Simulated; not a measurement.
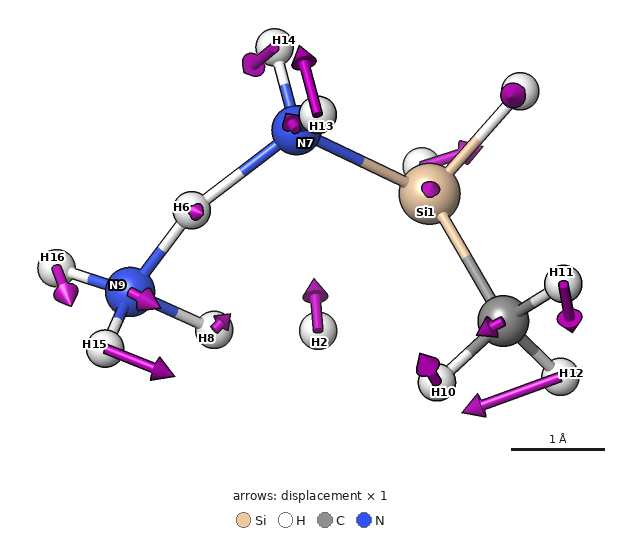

A constrained relaxation of CH$_{12}$N$_{2}$Si. The starting structure is drawn; purple arrows show the displacements, at their true length. The two geometries are superimposed by the best rigid fit.

Style: ball-and-stick. Shown face on.

The reaction that was planned forms Si1–N7, H6–N9, H2–H8 and breaks Si1–H2, H6–N7, H8–N9 (atoms numbered from 1 in input order).

All numbers below come from an electronic-structure code, RKS PBE0-D4/def2-SVP.

The input:
```yaml
crystal:
  periodic: [false, false, false]
  atoms:
    - {symbol: Si, position_ang: [-0.181600, 0.155400, -1.257000]}
    - {symbol: H, position_ang: [0.651000, -1.334000, -0.198500]}
    - {symbol: H, position_ang: [-0.791400, 1.200800, -2.174900]}
    - {symbol: H, position_ang: [-0.685300, -1.007900, -1.983900]}
    - {symbol: C, position_ang: [1.523200, 0.966000, -1.041700]}
    - {symbol: H, position_ang: [-0.856000, -0.338300, 1.304400]}
    - {symbol: N, position_ang: [-1.220700, 0.497300, 0.202100]}
    - {symbol: H, position_ang: [0.290200, -1.430500, 0.954500]}
    - {symbol: N, position_ang: [-0.333600, -1.158400, 1.919900]}
    - {symbol: H, position_ang: [1.934600, 0.857100, -0.043800]}
    - {symbol: H, position_ang: [1.501400, 2.023900, -1.288100]}
    - {symbol: H, position_ang: [2.214700, 0.492200, -1.728900]}
    - {symbol: H, position_ang: [-1.152700, 1.471700, 0.460600]}
    - {symbol: H, position_ang: [-2.187600, 0.326000, -0.030800]}
    - {symbol: H, position_ang: [0.236000, -0.815300, 2.681500]}
    - {symbol: H, position_ang: [-0.942000, -1.905900, 2.224900]}
basis:
  gaussian: {orbitals: def2-SVP}
hamiltonian: {xc: pbe0, dispersion: d4}
relax: {f_tol: 0.04, max_steps: 150, escape_saddle: false, constraints: [{distance: [0, 6]}, {distance: [5, 8]}, {distance: [1, 7]}, {distance: [0, 1]}, {distance: [5, 6]}, {distance: [7, 8]}]}
```

Command:
```bash
dft run in.yaml --threads 8 --pin off --events-out ev --progress --plain --max-ram 19148MiB
```

Describe the change and its energy.

Answer. The atom that moves furthest after the best rigid fit is H12 (1.16 Å). Largest moves by element: H 1.16 Å, N 0.44 Å, C 0.36 Å, Si 0.23 Å. Among the contacts that change: Si1–H4 1.461 → 1.495 Å, C5–H10 1.085 → 1.105 Å, Si1–H3 1.519 → 1.538 Å, C5–H11 1.086 → 1.102 Å. Among the angles between lasting bonds that change: H4–Si1–C5 134.9° → 119.2°, C5–Si1–N7 109.9° → 117.6°, H4–Si1–N7 110.5° → 118.1°. Among other motions, groups turn about Si1–C5 by about 60°, Si1–N7 by about 50°. The energy falls by 4.08 kcal/mol in 20 accepted moves (24 points after the start). The largest force component left free by the constraints goes from 0.62 to 0.032 eV/Å. The line search rejected the trial steps at points 3, 7, 10, 20 of the run, counted from 0. The forces were under the threshold at step 6 (counted from 0), but the run went on from there.

The PBE0-D4/def2-SVP run behind this (16 atoms in its input) took 28 s of wall time on 8 threads of Arm Neoverse V1. The host was shared with other jobs. The program was a development build.
